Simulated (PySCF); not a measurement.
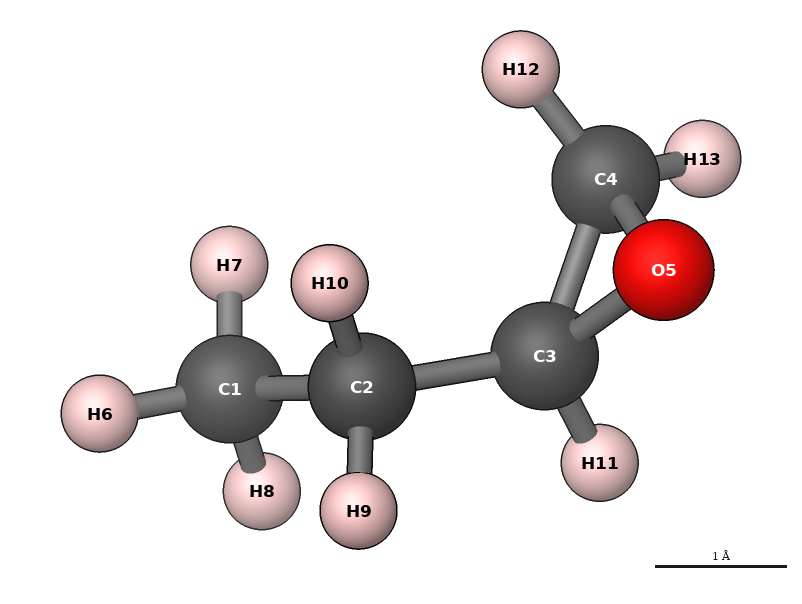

The view is orthographic, and the bar gives the scale. Geometry: a distorted geometry made from a computed GFN2-xTB structure, not a minimum.

Write Cartesian coordinates in Å in the frame of the picture: x to the right, y up, z towards the viewer, origin at the mean of the atomic positions.

```xyz
13
C4H8O
C   -1.49  -0.49  -0.49
C   -0.47  -0.47   0.66
C    0.93  -0.23   0.14
C    1.40   1.12  -0.17
O    1.84   0.43   0.96
H   -2.48  -0.67  -0.10
H   -1.49   0.47  -1.01
H   -1.24  -1.27  -1.20
H   -0.50  -1.42   1.19
H   -0.72   0.33   1.36
H    1.35  -1.05  -0.44
H    0.74   1.97   0.03
H    2.14   1.28  -0.94
```

The PBE0/pcSseg-1 NMR shielding run behind this (13 atoms in its input) took 6.7 s of wall time on one thread (processor not recorded).
